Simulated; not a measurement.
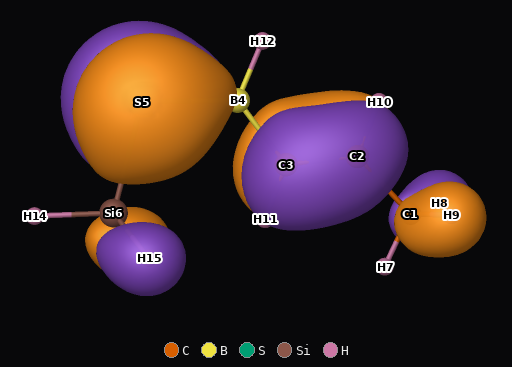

Figure. C$_{3}$H$_{9}$BSSi. The HOMO at ±0.06 Å⁻³ᐟ² (orange and purple are the two phases), seen across its widest extent.

Geometry: PBE-D3(BJ)/def2-SVP.

Theory: isolated molecule in a Gaussian basis; Kohn-Sham density functional theory, functional PBE0.

```xyz
15

C    -2.8113   -0.2520   -0.0117
C    -1.8075   -0.8718    0.9032
C    -0.4529   -0.7978    0.7872
B     0.4689   -1.4897    1.8068
S     2.2788   -1.4979    1.8028
Si    2.8192   -0.3237    0.0513
H    -2.3366    0.3075   -0.8415
H    -3.4809   -1.0273   -0.4444
H    -3.4785    0.4404    0.5469
H    -2.2187   -1.4458    1.7559
H    -0.0606   -0.2194   -0.0720
H    -0.0022   -2.1154    2.7398
H     2.2904   -0.9448   -1.2113
H     4.3196   -0.3141    0.0131
H     2.3123    1.0875    0.1576
```

**Where does this orbital lie, and at what energy?**

By Hirshfeld shares it lies mainly on S5 (about 45 %), C3 (about 15 %) and C2 (about 15 %). Its energy is −7.44 eV.

The run behind this (15 atoms in its input) took 4.8 s (wall time) on 4 threads of Arm Neoverse V2. Launch command: `dft run input.yaml --threads 4 --pin off --max-ram 7830MiB --events-out events.jsonl --progress --plain --runs-dir runs`. The host was shared, and the program was a development build.
